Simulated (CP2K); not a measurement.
# Core excitations of oxirane at the O K edge

Oxirane (C₂H₄O) as a free molecule: its O 1s excitations, computed by linear-response time-dependent DFT in CP2K (PBE with 45 % exact exchange, aug-cc-pVTZ basis) at a relaxed geometry; the core level is corrected by the GW2X method. Each line is drawn as a Gaussian of 0.6 eV full width. The dashed line marks the ionisation threshold.

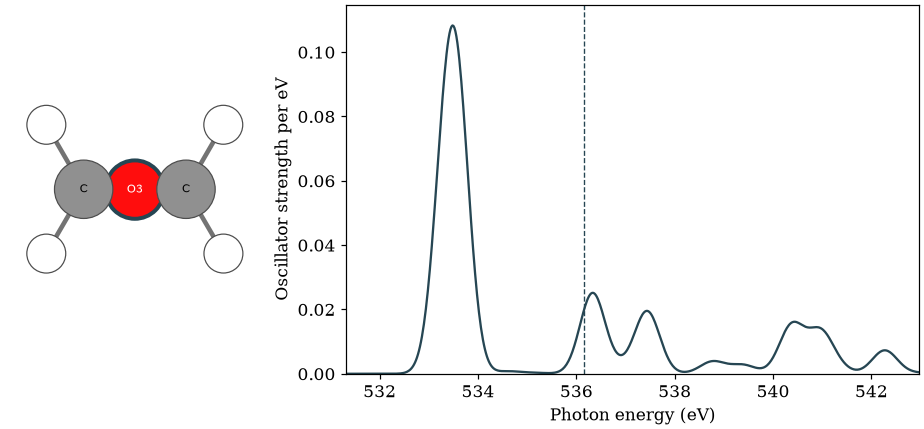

The first maximum lies at 533.5 eV, 2.7 eV below the threshold at 536.2 eV. Measured lines are widened by vibrations, which aren't included, and lines and thresholds may lie up to about 3 eV away. Past the threshold the finite basis replaces the continuum by separate lines, which shouldn't be read one by one.

Cost of the run (CP2K, core-level spectrum, PBEh(45%), all-electron, C2H4O, 7 atoms, basis aug-cc-pVTZ): 32 s of wall time on 2 threads of Arm Neoverse V1, shared host.
